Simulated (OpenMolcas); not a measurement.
# Run report: P2, geometry relaxation (part 1 of 2)

- system: P2 (diphosphorus)
- method: CASSCF/def2-TZVP (OpenMolcas 26.06)

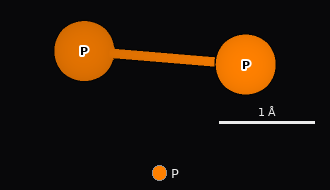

*The input geometry (ball-and-stick view, seen at a tilt).*

Bond lengths as drawn: P–P 1.89 Å.

## Results in brief

- outcome: converged
- total energy: −681.535841 hartree
- CASSCF energy: −681.535841 hartree
- basis functions: 74
- hardware: 1 thread of AMD EPYC (Zen 3), 192 GiB of memory available, shared host
- wall time: 14 s
- peak memory: 0.079 GiB

## Input
```
* P2 CASSCF

&GATEWAY
  BasisSet
  P.def2-TZVP....
  P1 0.000000 0.000000 0.000000 angstrom
  P2 0.000000 0.000000 1.893400 angstrom
  End of Basis
  RICD
>>> COPY $CurrDir/step2.RasOrb $Project.RasOrb
>>> EXPORT MOLCAS_MAXITER=40
>>> Do While

&SEWARD

&RASSCF
  FileOrb=$Project.RasOrb
  Spin=1
  Nactel=4 0 0
  Inactive=13
  Ras2=4
  OrbListing=Nothing
  OrbAppear=Compact

&SLAPAF
>>> EndDo
```

Launched with:
```bash
export MOLCAS_MEM=1860
pymolcas step4.inp > step4.log
```

## Output
```
--- Start Module: gateway ---

                                              &GATEWAY

                       available to each process: 1.9 GB of memory, 1 thread

++    Symmetry information:
      ---------------------

                    Character Table for C1

                             E
                    a        1  x, y, xy, Rz, z, xz, Ry, yz, Rx, I
--

++    Basis set information:
      ----------------------

      Basis set label: P.DEF2-TZVP.........

      Electronic valence basis set:
      ------------------
      Associated Effective Charge  15.000000 au
      Associated Actual Charge     15.000000 au
      Nuclear Model: Point charge

      Shell  nPrim  nBasis  Cartesian Spherical Contaminant
         s      14       5        X
         p       9       5        X
         d       3       2                 X
         f       1       1                 X
--

++    Molecular structure info:
      -------------------------

                    ************************************************
                    **** Cartesian Coordinates / bohr, angstrom ****
                    ************************************************

     Center  Label                x              y              z                     x              y              z
        1      P1               0.000000       0.000000       0.000000              0.000000       0.000000       0.000000
        2      P2               0.000000       0.000000       3.578007              0.000000       0.000000       1.893400
--

            Nuclear Potential Energy             62.88416202 au

--- Stop Module: gateway /rc=_RC_ALL_IS_WELL_ ---

>>> COPY step2.RasOrb step4.RasOrb

>>> EXPORT MOLCAS_MAXITER = 40

--- Start Module: seward ---

                                              &SEWARD

                       available to each process: 1.9 GB of memory, 1 thread

               SEWARD will generate:
                  Multipole Moment integrals up to order  2
                  Kinetic Energy integrals
                  Nuclear Attraction integrals (point charge)
                  One-Electron Hamiltonian integrals
                  Velocity integrals
                  Orbital angular momentum around (  0.0000   0.0000   1.7890 )
                  Velocity quadrupole around (  0.0000   0.0000   1.7890 )
                  RI decomposed two-electron repulsion integrals stored Cholesky style
                   - acCD auxiliary basis
                   - CD Threshold:   1.00E-04

                   Integrals are discarded if absolute value <: 1.00E-14
                   Integral cutoff threshold is set to       <: 1.00E-16

            Nuclear Potential Energy             62.88416202 au

      Basis set specifications :
      Symmetry species         a
      Basis functions           74

--- Stop Module: seward /rc=_RC_ALL_IS_WELL_ ---

--- Start Module: rasscf ---

                                              &RASSCF

                       available to each process: 1.9 GB of memory, 1 thread

      Header of the ONEINT file:
      --------------------------

      OrdInt status: non-squared

      Cartesian coordinates in angstrom:
      -----------------------------------------------------
      No.  Label        X            Y            Z
      -----------------------------------------------------
       1   P1         0.00000000   0.00000000   0.00000000
       2   P2         0.00000000   0.00000000   1.89340000
      -----------------------------------------------------
      Nuclear repulsion energy =   62.88416202

++    Wave function specifications:
      -----------------------------

      Number of closed shell electrons          26
      Number of electrons in active shells       4
      Max number of holes in RAS1 space          0
      Max nr of electrons in RAS3 space          0
      Number of inactive orbitals               13
      Number of active orbitals                  4
      Number of secondary orbitals              57
      Spin quantum number                      0.0
      State symmetry                             1
--

++    Orbital specifications:
      -----------------------

      Symmetry species                           1
                                                 a
      Frozen orbitals                            0
      Inactive orbitals                         13
      Active orbitals                            4
      RAS1 orbitals                              0
      RAS2 orbitals                              4
      RAS3 orbitals                              0
      Secondary orbitals                        57
      Deleted orbitals                           0
      Number of basis functions                 74
--

++    CI expansion specifications:
      ----------------------------

      Number of CSFs                            20
      Number of spin combinations               21
      Number of determinants                    36
      Number of root(s) required                 1
      Root chosen for geometry opt.              1
      CI root used                               1

      highest root included in the CI            1
      max. size of the explicit Hamiltonian     20
--

++    Optimization specifications:
      ----------------------------

      RASSCF algorithm: LK RI/DF
      Maximum number of macro iterations       200
      Maximum number of SX iterations          100
      Threshold for RASSCF energy            1.000E-08
      Threshold for max MO rotation          1.000E-01
      Threshold for max BLB element          1.000E-04
      Level shift parameter                  5.000E-01
      Make Quasi-Newton update
--

      The MO-coefficients are taken from the file:
      step4.RasOrb
      Title: RASSCF average (pseudo-natural) orbitals

      Total molecular charge    0.00

      ************************************************************************************************************************
      *                                            Wave function control section                                             *
      ************************************************************************************************************************

                                         RASSCF iterations: Energy and convergence statistics
                                         ----------------------------------------------------

          iter iter root      energy       change     param      element    value   shift minimum  type update hh:mm:ss
 Nr of preliminary CI iterations:   1
        1   1    5    1  -681.52681165    0.00E+00   8.70E-02   12  22 1  2.51E-02*  0.11   0.00    SX    NO    0:00:00
        2   1    4    1  -681.53469118   -7.88E-03* -3.19E-02   15  21 1 -6.87E-03*  0.09   0.00    SX    NO    0:00:00
        3   1    4    1  -681.53560155   -9.10E-04*  1.28E-02   13  19 1 -2.96E-03*  0.08   0.00    SX    NO    0:00:00
        4   1    4    1  -681.53575039   -1.49E-04*  5.37E-03   14  20 1  1.25E-03*  0.08   0.00    SX    NO    0:00:00
        5   1    4    1  -681.53578113   -3.07E-05*  4.34E-03   13  19 1 -9.98E-04*  0.08   1.82    LS   YES    0:00:00
        6   1    4    1  -681.53578961   -8.48E-06*  6.14E-04   13  19 1 -7.92E-04*  0.07   1.08    QN   YES    0:00:00
        7   1    3    1  -681.53579092   -1.31E-06*  2.16E-04   14  28 1  1.40E-04*  0.07   1.05    QN   YES    0:00:00
        8   1    3    1  -681.53579110   -1.85E-07*  1.47E-04   13  25 1 -4.51E-05   0.07   1.33    QN   YES    0:00:00
        9   1    3    1  -681.53579112   -1.74E-08*  6.97E-06   13  25 1 -9.59E-06   0.07   1.03    QN   YES    0:00:00
       10   1    2    1  -681.53579112   -2.49E-10  -3.72E-06   13  25 1 -2.88E-06   0.07   1.41    QN   YES    0:00:00
      Convergence after 10 iterations
       11   1    2    1  -681.53579112   -2.92E-11  -3.72E-06   11  19 1  2.40E-07   0.07   1.41    QN   YES    0:00:00

      ************************************************************************************************************************
                                                      Wave function printout:
                       occupation of active orbitals, and spin coupling of open shells (u,d: Spin up or down)
      ************************************************************************************************************************

      Note: transformation to natural orbitals
      has been made, which may change the order of the CSFs.

      printout of CI-coefficients larger than  0.05 for root  1
      energy=    -681.535791
      conf/sym  1111     Coeff  Weight
             1  2200  -0.95393 0.90999
             8  2002   0.16843 0.02837
            10  udud   0.14477 0.02096
            12  0220   0.16843 0.02837
            15  uudd  -0.08673 0.00752
            20  0022  -0.06029 0.00363

      Natural orbitals and occupation numbers for root  1
      sym 1:   1.906353   1.906353   0.093647   0.093647

      ************************************************************************************************************************
      *                                                    Final results                                                     *
      ************************************************************************************************************************

++    Final optimization conditions:
      ------------------------------

      Average CI energy                            -681.53579112
      RASSCF energy for state  1                   -681.53579112
      Super-CI energy                                -0.00000000
      RASSCF energy change                           -0.00000000
      Max change in MO coefficients              -4.610E-06
      Max non-diagonal density matrix element    -3.724E-06
      Maximum BLB matrix element                  2.397E-07
      (orbital pair  11,  19 in symmetry   1)
      Norm of electronic gradient            1.095E-06
--

      Final state energy(ies):
      ------------------------

::    RASSCF root number  1 Total energy:   -681.53579112
      Von Neumann Entropy (Root   1) =  0.54549

      Mulliken population analysis for root number:  1
      -----------------------------------------------

++    Molecular charges:
      ------------------

      Mulliken charges per centre
      ---------------------------

                P1      P2
      Total   15.0000 15.0000

      N-E      0.0000 -0.0000

      Total electronic charge=   30.000000

      Total            charge=   -0.000000
--

      Expectation values of various properties for root number:  1
      -----------------------------------------------------------

++    Molecular properties:
      ---------------------

      Charge (e):
                      =   -0.0000
      Dipole Moment (debye):
      Origin of the operator (angstrom)=    0.0000    0.0000    0.9467
                   X=  2.8689E-14               Y= -2.5209E-14               Z= -4.9372E-11           Total=  4.9372E-11
      Quadrupole Moment (debye*angstrom):
      Origin of the operator (angstrom)=    0.0000    0.0000    0.9467
                  XX= -2.6041E+01              XY=  2.8811E-13              XZ=  8.3385E-14              YY= -2.6041E+01
                  YZ=  6.4032E-14              ZZ= -2.6115E+01
      In traceless form (debye*angstrom)
                  XX=  3.7103E-02              XY=  4.3217E-13              XZ=  1.2508E-13              YY=  3.7103E-02
                  YZ=  9.6048E-14              ZZ= -7.4206E-02
--

      Average orbitals are written to the RASORB file
      Natural orbitals for root   1 are written to the RASORB.1 file
      Spin density orbitals for root   1 are written to the SPDORB.1 file

--- Stop Module: rasscf /rc=_RC_ALL_IS_WELL_ ---
--- Module rasscf spent 2 seconds ---

--- Start Module: slapaf ---

                                              &SLAPAF

                       available to each process: 1.9 GB of memory, 1 thread

--- Stop Module: slapaf /rc=_RC_INVOKED_OTHER_MODULE_ ---

--- Start Module: alaska ---

                                              &ALASKA

                       available to each process: 1.9 GB of memory, 1 thread

                     Threshold for contributions to the gradient: 1.000E-07

                    ********************************************
                    * Symmetry Adapted Cartesian Displacements *
                    ********************************************

           Irreducible representation : a
           Basis function(s) of irrep: x, y, xy, Rz, z, xz, Ry, yz, Rx, I

 Basis Label        Type   Center Phase
   1   P1           x         1     1
   2   P1           y         1     1
   3   P1           z         1     1
   4   P2           x         2     1
   5   P2           y         2     1
   6   P2           z         2     1

                     No automatic utilization of translational and rotational invariance of the energy is employed.

 RI-ERI gradients!

 **************************************************
 *              Molecular gradients               *
 **************************************************

  Irreducible representation: a
 ------------------------------------------------------------------------------------------
                              X                       Y                       Z
 ------------------------------------------------------------------------------------------
  P1               -1.45562672600145E-14    2.76344049455055E-14    6.16250484093328E-03
  P2                1.45562672600145E-14   -2.76344049455054E-14   -6.16250484091907E-03
 ------------------------------------------------------------------------------------------

--- Stop Module: alaska /rc=_RC_ALL_IS_WELL_ ---

--- Start Module: slapaf ---

                                              &SLAPAF

                       available to each process: 1.9 GB of memory, 1 thread

++       Slapaf input parameters:
         ------------------------

 Maximum number of iterations:                40
 Convergence test a la Schlegel.
 Convergence criterion on gradient/para.<=: 3.0E-04
 Convergence criterion on step/parameter<=: 3.0E-04
 Convergence criterion on energy change <=: 0.0E+00
 Parameters for step-restricted optimization
 Maximum step length (initial seed):       3.00E-01

 -RFO activated with parameters:
   Maximum number of data points used in RFO:      5
 Line search is performed

 -Optimization for minimum.
  Optimization method: RS-RFO.

 -Initial Hessian guessed by Hessian Model Function (HMF).
  HMF augmented with weak interactions.

 -Hessian update method: Broyden-Fletcher-Goldfarb-Shanno
  Maximum number of points in Hessian update:  5

 -Relaxation will be done on non-redundant internal coordinates, based on
  force constant weighted redundant internal coordinates.

--

 ******************************************
 * Statistics of the internal coordinates *
 ******************************************
 Translations and Rotations:         0
 Bonds                     :         1
 Angles                    :         0
 Torsions                  :         0
 Out-of-plane angles       :         0

**********************************************************************************************************************
*                                    Energy Statistics for Geometry Optimization                                     *
**********************************************************************************************************************
                       Energy     Grad      Grad              Step                 Estimated   Geom       Hessian
Iter      Energy       Change     Norm      Max    Element    Max     Element     Final Energy Update Update   Index
  1   -681.53579112  0.00000000 0.008715  0.006163 nrc001   0.008759  nrc001     -681.53581811 RS-RFO  None      0
```
